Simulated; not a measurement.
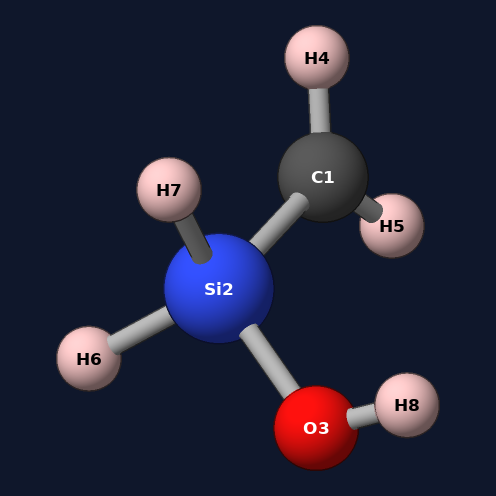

The questions are on Mulliken charges. Charge 0, doublet. The computed structure is the end point of a PBE0-D4/def2-TZVP optimisation. No frequency run is at hand to confirm it as a minimum. Method: UKS PBE0-D4/def2-TZVP.

Give the Mulliken charges atom by atom.

| atom | value (e) |
| --- | --- |
| C1 | −0.42 |
| Si2 | 0.43 |
| O3 | −0.53 |
| H4 | 0.15 |
| H5 | 0.15 |
| H6 | −0.04 |
| H7 | −0.06 |
| H8 | 0.32 |

Mulliken values depend strongly on the basis set and can even reverse the polarity of a bond.

Run time: the PBE0-D4/def2-TZVP relaxation behind this (8 atoms in its input) took 62 s on 4 threads (processor not recorded). The program was a development build.
